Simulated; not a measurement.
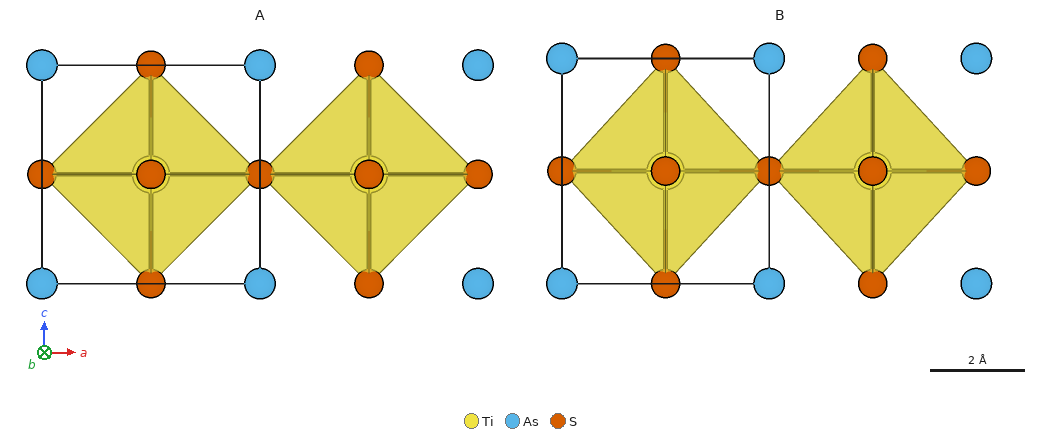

Two geometries of crystalline TiAsS3 (a generated structure, set up in Pmmm) (coarse preliminary run), drawn at one scale. One is the start of a relaxation, the other its converged end. The picture is a polyhedral view of the cell of the calculation, repeated 2 × 1 × 1 with one cell outlined, seen along the b axis.

All numbers below come from DFT PBE, scalar-relativistic, plane waves, PAW. Set-up: plane-wave cutoff 420 eV; k-point mesh 4 × 4 × 4; occupations gaussian; smearing width 0.1 eV; collinear spin; cell and atoms relaxed; force threshold 0.04 eV/Å; at most 70 steps.

Which one is relaxed?

Structure A is the relaxed one. Over 4 accepted moves (5 points after the start) the energy falls by 0.132 eV per cell of the calculation. All forces vanish by symmetry, so only the cell relaxes. The pressure goes from 4.52 to 0.00 GPa. At 1 point the geometry stayed and the basis and grid were re-selected for the new cell (energy shift of 0.4 meV per cell of the calculation at most each time). The atoms keep their places relative to the cell (all moves are under 0.005 Å). The drawn cell changes as follows: a 4.440 → 4.672 Å (+5.2 %), b 4.583 → 4.675 Å (+2.0 %), c 4.825 → 4.681 Å (−3.0 %); the volume changes by +4.2 %. Some distances before and after: S–Ti 2.220 → 2.336 Å, S–Ti 2.412 → 2.341 Å, S–Ti 2.291 → 2.337 Å. The space group (tolerance 0.01 Å) goes from Pmmm (No. 47) to Pm-3m (No. 221). The program noted that the starting moments weren't kept. The run may lie on a higher electronic state than the lowest, so the end point isn't shown to be the ground-state structure. The run took 2.5 min on 1 thread of Arm Neoverse V1 (shared host), peak memory 0.44 GiB.
